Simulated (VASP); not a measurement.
# MgO with PBE + D3(BJ): from relaxation to properties, part 2 of 5

How well does PBE + D3(BJ) reproduce what experiment finds for MgO? The cell is relaxed first, and properties follow on it. The start is a cell from a database of measured crystal structures.

VASP 6.6.1, plane waves and PAW; the level of theory is named at each step.

So far. Step 2 (Full relaxation (PBE + D3(BJ))): It ends with forces that vanish by symmetry and a pressure of 0.00 GPa. The volume lies -0.8 % from that of the database's start, which holds the thermal and zero-point expansion of its experiment. Step 3 (Density, ELF and potential (PBE + D3(BJ))): In this run the pressure is 0.00 GPa, small enough to go on. The relaxed cell has a = 4.201 Å (conventional setting).

**4. Bands along the symmetry lines (PBE + D3(BJ))**

Level of this step: PBE with D3(BJ); plane waves and PAW (Mg, O) (VASP).

Levels along the symmetry lines show where the bands peak and cross; KPOINTS_OPT computes them in the converged potential.

File INCAR:

```
SYSTEM = MgO
PREC = Accurate
ENCUT = 520
EDIFF = 1E-06
NELM = 100
ISMEAR = 0
SIGMA = 0.05
LREAL = .FALSE.
ALGO = Normal
GGA = PE
IVDW = 12
NBANDS = 16
LORBIT = 11
LWAVE = .FALSE.
LCHARG = .FALSE.
KPAR = 2
```

File POSCAR:

```
MgO
1.0
    0.0000000000      2.1006853663      2.1006853663
    2.1006853663      0.0000000000      2.1006853663
    2.1006853663      2.1006853663      0.0000000000
Mg O
1 1
Direct
    0.0000000000      0.0000000000      0.0000000000
    0.5000000000      0.5000000000      0.5000000000
```

File KPOINTS:

```
Automatic mesh
0
Gamma
9 9 9
0 0 0
```

File KPOINTS_OPT:

```
Line mode
16
Line-mode
Reciprocal
  0.00000000   0.00000000   0.00000000 GAMMA
  0.50000000   0.00000000   0.50000000 X

  0.50000000   0.00000000   0.50000000 X
  0.50000000   0.25000000   0.75000000 W

  0.50000000   0.25000000   0.75000000 W
  0.37500000   0.37500000   0.75000000 K

  0.37500000   0.37500000   0.75000000 K
  0.00000000   0.00000000   0.00000000 GAMMA

  0.00000000   0.00000000   0.00000000 GAMMA
  0.50000000   0.50000000   0.50000000 L

  0.50000000   0.50000000   0.50000000 L
  0.62500000   0.25000000   0.62500000 U

  0.62500000   0.25000000   0.62500000 U
  0.50000000   0.25000000   0.75000000 W

  0.50000000   0.25000000   0.75000000 W
  0.50000000   0.50000000   0.50000000 L

  0.50000000   0.50000000   0.50000000 L
  0.37500000   0.37500000   0.75000000 K

  0.62500000   0.25000000   0.62500000 U
  0.50000000   0.00000000   0.50000000 X
```

The projector-augmented-wave data sets are Mg and O (PBE family, release 64).

Command:

```
> mpirun -np 2 vasp_std
```

The log of the run:

```text
[... set-up lines as in an earlier step ...]
 entering main loop
       N       E                     dE             d eps       ncg     rms          rms(c)
DAV:   1     0.183900930375E+02    0.18390E+02   -0.40929E+03  1192   0.441E+02
DAV:   2    -0.128092710669E+02   -0.31199E+02   -0.30327E+02  1488   0.121E+02
DAV:   3    -0.134618753289E+02   -0.65260E+00   -0.65235E+00  1320   0.138E+01
DAV:   4    -0.134631376739E+02   -0.12623E-02   -0.12623E-02  1480   0.699E-01
DAV:   5    -0.134631410854E+02   -0.34114E-05   -0.34114E-05  1344   0.337E-02    0.723E+00
DAV:   6    -0.119154377252E+02    0.15477E+01   -0.73959E+00  1248   0.112E+01    0.215E+00
DAV:   7    -0.119074784096E+02    0.79593E-02   -0.64508E-02  1264   0.159E+00    0.137E+00
DAV:   8    -0.119021686273E+02    0.53098E-02   -0.31755E-02  1192   0.138E+00    0.325E-01
DAV:   9    -0.119013616012E+02    0.80703E-03   -0.12630E-03  1400   0.187E-01    0.146E-01
DAV:  10    -0.119013008127E+02    0.60788E-04   -0.40680E-04  1248   0.120E-01    0.839E-03
DAV:  11    -0.119013037273E+02   -0.29146E-05   -0.41922E-06  1408   0.121E-02    0.509E-03
DAV:  12    -0.119013035791E+02    0.14819E-06   -0.18282E-07   752   0.226E-03
   1 F= -.12492141E+02 E0= -.12492141E+02  d E =-.224943E-21
 Start KPOINTS_OPT (optional k-point list driver)
k-point batch [1-35\160]
       N       E                     dE             ncg
DAV:   1     0.412910865116E+03   -0.10508E+05     1224
DAV:   2    -0.596821157129E+03   -0.10097E+04     1464
DAV:   3    -0.617934616899E+03   -0.21113E+02     1440
DAV:   4    -0.617983843082E+03   -0.49226E-01     1472
DAV:   5    -0.617984003394E+03   -0.16031E-03     1408
DAV:   6    -0.617984004018E+03   -0.62477E-06     1344
[...]
k-point batch [141-160\160]
       N       E                     dE             ncg
DAV:   1     0.535642610618E+04   -0.76572E+04      704
DAV:   2     0.478759921003E+04   -0.56883E+03      872
DAV:   3     0.477722109557E+04   -0.10378E+02      840
DAV:   4     0.477719664566E+04   -0.24450E-01      832
DAV:   5     0.477719656693E+04   -0.78735E-04      816
DAV:   6     0.477719656665E+04   -0.27294E-06      784
```

Run time: 32 s. Hardware: 2 MPI ranks of AMD EPYC 7R43, shared host; peak memory 0.23 GiB; 56 s of CPU time.

OUTCAR, selected parts (step 4):

```text
The static configuration has the point symmetry O_h .

 Found     35 irreducible k-points:

   k-points           NKPTS =     35   k-points in BZ     NKDIM =     35   number of bands    NBANDS=     16

   NELECT =       8.0000    total number of electrons

 E-fermi :   3.5639

 k-point     1 :       0.0000    0.0000    0.0000
  band No.  band energies     occupation
      1     -14.0583      2.00000
      2       3.2446      2.00000
      3       3.2446      2.00000
      4       3.2446      2.00000
      5       8.0454      0.00000
      6      19.0875      0.00000
      7      19.0875      0.00000
      8      19.0875      0.00000
      9      23.0242      0.00000
    ...

 k-point     2 :       0.1111    0.0000    0.0000
  band No.  band energies     occupation
      1     -13.9265      2.00000
      2       2.4603      2.00000
      3       3.1609      2.00000
      4       3.1609      2.00000
      5       8.7972      0.00000
      6      17.6427      0.00000
      7      19.3822      0.00000
      8      19.3822      0.00000
      9      23.9818      0.00000
    ...

 Edisp (eV)   -0.59084

  Total      -0.00208    -0.00208    -0.00208     0.00000    -0.00000    -0.00000
  in kB      -0.17983    -0.17983    -0.17983     0.00000    -0.00000    -0.00000
  external pressure =       -0.18 kB  Pullay stress =        0.00 kB

 POSITION                                       TOTAL-FORCE (eV/Angst)
 -----------------------------------------------------------------------------------
      0.00000      0.00000      0.00000         0.000000     -0.000000      0.000000
      2.10069      2.10069      2.10069        -0.000000      0.000000     -0.000000
 -----------------------------------------------------------------------------------
    total drift:                               -0.000000     -0.000000      0.000000

  FREE ENERGIE OF THE ION-ELECTRON SYSTEM (eV)
  ---------------------------------------------------
  free  energy   TOTEN  =       -12.4921413964 eV

  energy  without entropy=      -12.4921413964  energy(sigma->0) =      -12.49214140

[... 8 parts as in an earlier step ...]

[... 5 further parts left out ...]
```

This step gave:

```
bands                             : 16
Fermi energy                      : 3.564 eV
pressure                          : -0.01798 GPa
least gap on mesh and path        : 4.801 eV
least direct gap on mesh and path : 4.801 eV
```

Electronic bands along the path, in eV, zero at the valence-band top; v1 is the highest filled band, c1 the lowest empty one:

```csv
point,v3,v2,v1,c1,c2
Γ,0.00,0.00,0.00,4.80,15.84
X,-4.12,-1.36,-1.36,9.13,10.05
W,-2.98,-2.98,-1.78,11.70,11.70
K,-3.52,-2.73,-1.15,10.13,11.86
Γ,0.00,0.00,0.00,4.80,15.84
L,-4.65,-0.66,-0.66,7.95,12.69
U,-3.52,-2.73,-1.15,10.13,11.86
W,-2.98,-2.98,-1.78,11.70,11.70
L,-4.65,-0.66,-0.66,7.95,12.69
K,-3.52,-2.73,-1.15,10.13,11.86
jump to U,-3.52,-2.73,-1.15,10.13,11.86
X,-4.12,-1.36,-1.36,9.13,10.05
```

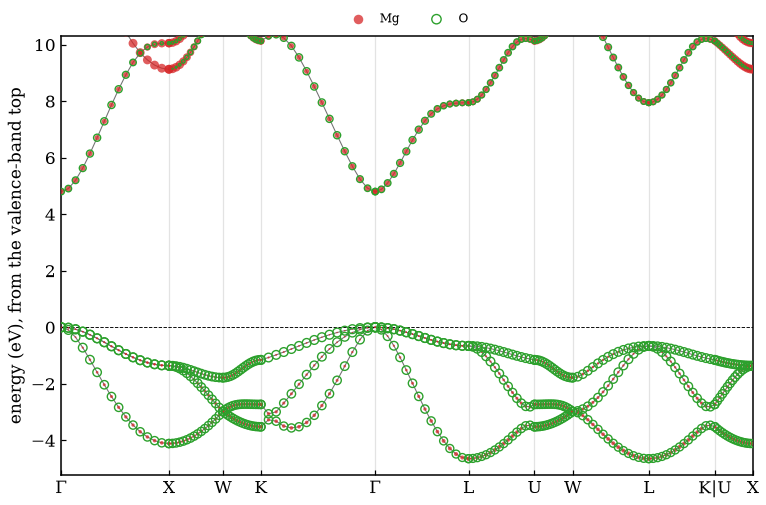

Electronic bands along the path; dots are coloured as in the legend, and their area grows with the weight.

The path finds the gap of the mesh within 0.02 eV, so the mesh comes close to both band edges.

**5. Total and projected DOS (PBE + D3(BJ))**

A density of states needs more k-points than a total energy; ISMEAR = -5 takes tetrahedra, and LORBIT projects the states on the PAW spheres. The mesh is finer than in the run before.

Edit INCAR of step 4 so:

```diff
@@ -5,3 +5,3 @@
 NELM = 100
-ISMEAR = 0
+ISMEAR = -5
 SIGMA = 0.05
@@ -16 +16,2 @@
 KPAR = 2
+NEDOS = 2001
```

POSCAR is that of step 4.

File KPOINTS:

```
Automatic mesh
0
Gamma
13 13 13
0 0 0
```

Command:

```
> mpirun -np 2 vasp_std
```

The log of the run:

```text
[... set-up lines as in an earlier step ...]
 entering main loop
       N       E                     dE             d eps       ncg     rms          rms(c)
DAV:   1     0.149512935596E+02    0.14951E+02   -0.42568E+03  3000   0.439E+02
DAV:   2    -0.129768106240E+02   -0.27928E+02   -0.27292E+02  3712   0.114E+02
DAV:   3    -0.134621235952E+02   -0.48531E+00   -0.48513E+00  3128   0.121E+01
DAV:   4    -0.134631306076E+02   -0.10070E-02   -0.10070E-02  3552   0.615E-01
DAV:   5    -0.134631333945E+02   -0.27869E-05   -0.27869E-05  3160   0.304E-02    0.723E+00
DAV:   6    -0.119153850047E+02    0.15477E+01   -0.73837E+00  2936   0.112E+01    0.215E+00
DAV:   7    -0.119074912841E+02    0.78937E-02   -0.64692E-02  3144   0.159E+00    0.137E+00
DAV:   8    -0.119021652082E+02    0.53261E-02   -0.31772E-02  2848   0.138E+00    0.326E-01
DAV:   9    -0.119013551361E+02    0.81007E-03   -0.12681E-03  3456   0.188E-01    0.146E-01
DAV:  10    -0.119012943804E+02    0.60756E-04   -0.40295E-04  3056   0.119E-01    0.826E-03
DAV:  11    -0.119012973466E+02   -0.29662E-05   -0.42179E-06  3456   0.122E-02    0.506E-03
DAV:  12    -0.119012972038E+02    0.14280E-06   -0.17876E-07  1824   0.224E-03
   1 F= -.12492135E+02 E0= -.12492135E+02  d E =0.000000E+00
```

Wall time 23 s (2 MPI ranks); peak memory 0.23 GiB.

From OUTCAR (step 5):

```text
   k-points           NKPTS =     84   k-points in BZ     NKDIM =     84   number of bands    NBANDS=     16

   NELECT =       8.0000    total number of electrons

 E-fermi :   3.2453

 k-point     1 :       0.0000    0.0000    0.0000
  band No.  band energies     occupation
      1     -14.0583      2.00000
      2       3.2445      2.00000
      3       3.2445      2.00000
      4       3.2445      2.00000
      5       8.0454      0.00000
      6      19.0875      0.00000
      7      19.0875      0.00000
      8      19.0875      0.00000
      9      23.0242      0.00000
    ...

 Edisp (eV)   -0.59084

  Total      -0.00203    -0.00203    -0.00203     0.00000    -0.00000     0.00000
  in kB      -0.17571    -0.17571    -0.17571     0.00000    -0.00000     0.00000
  external pressure =       -0.18 kB  Pullay stress =        0.00 kB

 POSITION                                       TOTAL-FORCE (eV/Angst)
 -----------------------------------------------------------------------------------
      0.00000      0.00000      0.00000         0.000000     -0.000000      0.000000
      2.10069      2.10069      2.10069        -0.000000      0.000000      0.000000
 -----------------------------------------------------------------------------------
    total drift:                               -0.000000     -0.000000      0.000000

  FREE ENERGIE OF THE ION-ELECTRON SYSTEM (eV)
  ---------------------------------------------------
  free  energy   TOTEN  =       -12.4921350211 eV

  energy  without entropy=      -12.4921350211  energy(sigma->0) =      -12.49213502

[... 8 parts as in an earlier step ...]

[... 8 further parts left out ...]
```

Numbers from this step:

```
irreducible k-points : 84
Fermi energy         : 3.245 eV
pressure             : -0.01757 GPa
```

The density of states has structure finer than the step of the table below, so its rows give means over 2 eV, whole bins alone (the curve runs from -12.0 to 12.7 eV). Peaks (eV: height): total -3.7: 2.63, -0.7: 2.95, 10.2: 0.986, 12.1: 1.76; O p -3.6: 1.24, -0.7: 2.06, 12.1: 0.548; Mg p -3.7: 0.102, -1.3: 0.0746, 9.9: 0.0693, 11.9: 0.0611; Mg s -3.6: 0.134, 10.2: 0.097, 12.1: 0.122, 12.5: 0.185; Mg d -3.6: 0.0221, -0.7: 0.0644, 9.9: 0.0625, 12.1: 0.119.

States under -12.0 eV and over 12.7 eV are left out. The density of states by energy, zero at the valence-band top; means over each step; values in states/eV/cell:

```csv
energy (eV),total,O p,Mg p,Mg s,Mg d,O s
-6,0,0,0,0,0,0
-4,0.847,0.399,0.0262,0.0472,0.00703,0.00926
-2,1.30,0.793,0.0422,0.0171,0.0151,0.00672
0,0.847,0.592,0.0118,9.4e-4,0.0150,5.2e-4
2,0,0,0,0,0,0
4,2.1e-4,1.0e-5,0,4.8e-5,0,5.2e-5
6,0.0555,0.00807,0.00157,0.00996,1.1e-4,0.0107
8,0.322,0.0491,0.0310,0.0285,0.00279,0.0402
10,0.743,0.105,0.0514,0.0578,0.0443,0.0371
```

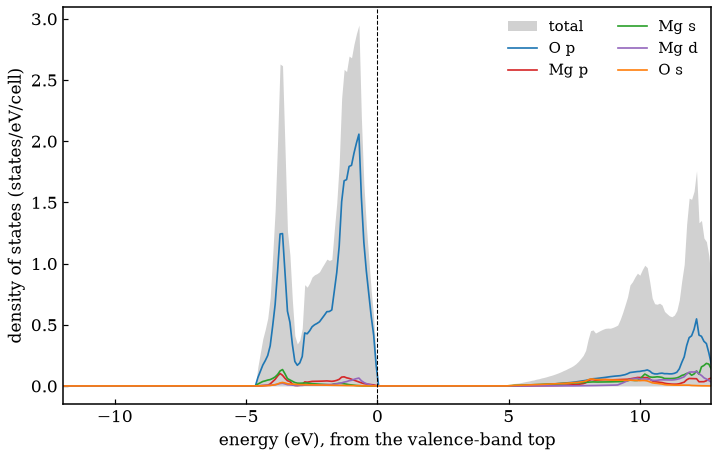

Density of states, plotted against energy.

The gap on this mesh is 4.80 eV. In the top eV of the valence band the largest shares in the PAW spheres are O p 70 %; in the lowest eV of the conduction band, O s 22 %, Mg s 21 % and O p 9 %. The rest lies in smaller channels or between the spheres.

**6. Zone-centre phonons (PBE + D3(BJ))**

Zone-centre modes test whether the atoms sit at a minimum within this cell. IBRION = 6 takes the force constants from differences of forces between displaced cells, so the forces must be tight.

File INCAR:

```
SYSTEM = MgO
PREC = Accurate
ENCUT = 520
EDIFF = 1E-08
NELM = 100
ISMEAR = 0
SIGMA = 0.05
LREAL = .FALSE.
ALGO = Normal
GGA = PE
IVDW = 12
NBANDS = 10
LORBIT = 11
LWAVE = .FALSE.
LCHARG = .FALSE.
KPAR = 2
IBRION = 6
NFREE = 2
POTIM = 0.015
ISIF = 2
NSW = 1
```

POSCAR is that of step 5.

File KPOINTS:

```
Automatic mesh
0
Gamma
9 9 9
0 0 0
```

Command:

```
> mpirun -np 2 vasp_std
```

The log of the run:

```text
[... set-up lines as in an earlier step ...]
 entering main loop
       N       E                     dE             d eps       ncg     rms          rms(c)
DAV:   1     0.110400319102E+02    0.11040E+02   -0.46705E+03   812   0.715E+02
[... 3 cycles as in an earlier step ...]
DAV:   5    -0.134631410836E+02   -0.30787E-05   -0.30786E-05   788   0.468E-02    0.723E+00
[... 1 cycle as in an earlier step ...]
DAV:   7    -0.119066866651E+02    0.12295E-01   -0.46817E-02   742   0.215E+00    0.133E+00
DAV:   8    -0.119015018602E+02    0.51848E-02   -0.25730E-02   708   0.198E+00    0.202E-01
[... 2 cycles as in an earlier step ...]
DAV:  11    -0.119013036401E+02   -0.14092E-05   -0.15962E-06   778   0.116E-02    0.512E-03
DAV:  12    -0.119013035399E+02    0.10019E-06   -0.64406E-07   778   0.684E-03    0.382E-04
DAV:  13    -0.119013035558E+02   -0.15904E-07   -0.18301E-08   654   0.809E-04    0.117E-04
DAV:  14    -0.119013035316E+02    0.24274E-07   -0.64682E-10   388   0.212E-04    0.811E-06
DAV:  15    -0.119013035324E+02   -0.83247E-09   -0.20707E-11   388   0.446E-05
   1 F= -.12492141E+02 E0= -.12492141E+02  d E =-.149008E-12
 Found     2 degrees of freedom:
 Finite differences POTIM= 0.01500 DOF=   2
 bond charge predicted
       N       E                     dE             d eps       ncg     rms          rms(c)
DAV:   1    -0.119006539611E+02    0.64957E-03   -0.10045E-02  1506   0.761E-01    0.245E-02
DAV:   2    -0.119006596091E+02   -0.56480E-05   -0.15466E-04  1684   0.103E-01    0.142E-02
DAV:   3    -0.119006572315E+02    0.23775E-05   -0.14283E-05  1684   0.352E-02    0.256E-03
DAV:   4    -0.119006575913E+02   -0.35979E-06   -0.18245E-06  1690   0.113E-02    0.161E-03
DAV:   5    -0.119006576694E+02   -0.78092E-07   -0.14280E-07  1652   0.333E-03    0.309E-04
DAV:   6    -0.119006576731E+02   -0.36965E-08   -0.13995E-08  1522   0.106E-03
   2 F= -.12491496E+02 E0= -.12491496E+02  d E =-.109274E-12
[...]
3 F= -.12491496E+02 E0= -.12491496E+02  d E =-.109278E-12
[...]
4 F= -.12491493E+02 E0= -.12491493E+02  d E =-.109267E-12
 Finite differences progress:
  Degree of freedom:   2/  2
  Displacement:        1/  2
  Total:               3/  4
 bond charge predicted
       N       E                     dE             d eps       ncg     rms          rms(c)
DAV:   1    -0.118989691709E+02    0.16852E-02   -0.39454E+00  1502   0.163E+01    0.222E-01
DAV:   2    -0.119012057133E+02   -0.22365E-02   -0.34936E-02  1630   0.172E+00    0.114E-01
DAV:   3    -0.119006408714E+02    0.56484E-03   -0.15310E-03  1678   0.359E-01    0.315E-02
DAV:   4    -0.119006562076E+02   -0.15336E-04   -0.19008E-04  1638   0.115E-01    0.235E-02
DAV:   5    -0.119006545549E+02    0.16527E-05   -0.61373E-06  1638   0.231E-02    0.124E-02
DAV:   6    -0.119006543860E+02    0.16889E-06   -0.35688E-06  1668   0.189E-02    0.122E-03
DAV:   7    -0.119006543983E+02   -0.12337E-07   -0.19352E-07  1666   0.421E-03    0.104E-03
DAV:   8    -0.119006543964E+02    0.19056E-08   -0.11580E-08   926   0.949E-04
   5 F= -.12491493E+02 E0= -.12491493E+02  d E =-.109243E-12
 Finite differences progress:
  Degree of freedom:   2/  2
  Displacement:        2/  2
  Total:               4/  4
```

The job ended after 41 s (2 MPI ranks; peak memory 0.25 GiB; 75 s of CPU time).

From OUTCAR (step 6):

```text
   NELECT =       8.0000    total number of electrons

 Edisp (eV)   -0.59084

 E-fermi :   3.4720

 k-point     1 :       0.0000    0.0000    0.0000
  band No.  band energies     occupation
      1     -14.0585      2.00000
      2       3.2438      2.00000
      3       3.2441      2.00000
      4       3.2441      2.00000
      5       8.0451      0.00000
      6      19.0879      0.00000
      7      19.0884      0.00000
      8      19.0884      0.00000
      9      23.0237      0.00000
    ...

 Edisp (eV)   -0.59084

  Total       0.00949    -0.00022    -0.00022    -0.00000     0.00000     0.00000
  in kB       0.82006    -0.01928    -0.01928    -0.00000     0.00000     0.00000
  external pressure =        0.26 kB  Pullay stress =        0.00 kB

 POSITION                                       TOTAL-FORCE (eV/Angst)
 -----------------------------------------------------------------------------------
      0.00000      0.00000      0.00000        -0.086256      0.000000      0.000000
      2.08569      2.10069      2.10069         0.086256      0.000000      0.000000
 -----------------------------------------------------------------------------------
    total drift:                                0.000303     -0.000001     -0.000001

  FREE ENERGIE OF THE ION-ELECTRON SYSTEM (eV)
  ---------------------------------------------------
  free  energy   TOTEN  =       -12.4914929138 eV

  energy  without entropy=      -12.4914929138  energy(sigma->0) =      -12.49149291

 Eigenvectors and eigenvalues of the dynamical matrix
 ----------------------------------------------------

   1 f  =   12.062984 THz    75.793961 2PiTHz  402.377820 cm-1    49.888469 meV
             X         Y         Z           dx          dy          dz
      0.000000  0.000000  0.000000     0.082195    0.624452    0.000000
      2.100685  2.100685  2.100685    -0.101364   -0.770084    0.000000

   2 f  =   12.062984 THz    75.793961 2PiTHz  402.377820 cm-1    49.888469 meV
             X         Y         Z           dx          dy          dz
      0.000000  0.000000  0.000000     0.000000    0.000000   -0.629838
      2.100685  2.100685  2.100685     0.000000    0.000000    0.776726

   3 f  =   12.062984 THz    75.793961 2PiTHz  402.377820 cm-1    49.888469 meV
             X         Y         Z           dx          dy          dz
      0.000000  0.000000  0.000000     0.624452   -0.082195    0.000000
      2.100685  2.100685  2.100685    -0.770084    0.101364    0.000000

   4 f/i=    0.003412 THz     0.021435 2PiTHz    0.113796 cm-1     0.014109 meV
             X         Y         Z           dx          dy          dz
      0.000000  0.000000  0.000000     0.549228    0.549228    0.000000
      2.100685  2.100685  2.100685     0.445363    0.445363    0.000000

   5 f/i=    0.003412 THz     0.021435 2PiTHz    0.113796 cm-1     0.014109 meV
             X         Y         Z           dx          dy          dz
      0.000000  0.000000  0.000000     0.000000    0.000000    0.776726
      2.100685  2.100685  2.100685     0.000000    0.000000    0.629838

   6 f/i=    0.003412 THz     0.021435 2PiTHz    0.113796 cm-1     0.014109 meV
             X         Y         Z           dx          dy          dz
      0.000000  0.000000  0.000000    -0.549228    0.549228    0.000000
      2.100685  2.100685  2.100685    -0.445363    0.445363    0.000000

 ELASTIC MODULI CONTR FROM IONIC RELAXATION (kBar)
 Direction    XX          YY          ZZ          XY          YZ          ZX
 --------------------------------------------------------------------------------
 XX           0.0000      0.0000      0.0000      0.0000      0.0000      0.0000
 YY           0.0000      0.0000      0.0000      0.0000      0.0000      0.0000
 ZZ           0.0000      0.0000      0.0000      0.0000      0.0000      0.0000
 XY           0.0000      0.0000      0.0000      0.0000      0.0000      0.0000
 YZ           0.0000      0.0000      0.0000      0.0000      0.0000      0.0000
 ZX           0.0000      0.0000      0.0000      0.0000      0.0000      0.0000
 --------------------------------------------------------------------------------

[... 8 parts as in an earlier step ...]

[... 9 further parts left out ...]
```

The last energy, forces, stress and levels in OUTCAR belong to the last displaced cell, not to the cell of POSCAR.

This step gave:

```
bands                     : 10
irreducible k-points      : 35
pressure of the cell      : 0.003312 GPa
largest force of the cell : 0 eV/Å
```

Transverse limit, no LO-TO splitting. The modes at Γ (shares of kinetic energy by element, %):

```csv
mode,frequency (cm⁻¹),symmetry,Mg %,O %
1,-0.1,acoustic,60,40
2,-0.1,acoustic,60,40
3,-0.1,acoustic,60,40
4,402.4,T1u,40,60
5,402.4,T1u,40,60
6,402.4,T1u,40,60
```

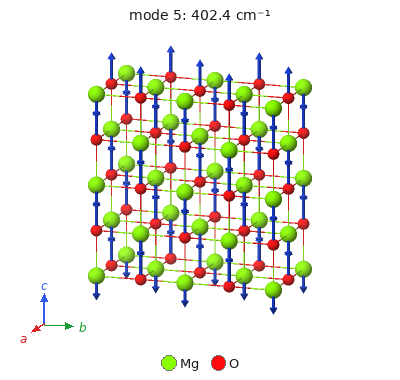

Displacement patterns of mode 5 at Γ; arrows are exaggerated. 1×2×2 conventional cells are drawn. Some periodic images of atoms are drawn too.

The three acoustic modes lie within 0.1 cm⁻¹ of zero, and all others are real. By the characters of their eigenvectors the optical modes sort into (cm⁻¹) infrared active: T1u 402.

[end of part 2 of 5]

[Lines on the potential files, build, host, timing and source positions are cut from VASP's logs without a mark.]

[Logs are printed without paths, hosts, clocks, repeated set-up lines and the standing remarks that a program may print on its own settings, such as how far it seeks lower states.]

[Hosts, paths, dates, database ids (printed as entryN), source tags and the programs' standing remarks are cut or masked in the printed files.]

[A measured line is paired with the nearest computed mode of its activity, which favours agreement.]

[In band tables of VASP the shares of atoms and orbitals are scaled to a sum of 1 inside the atoms' spheres.]
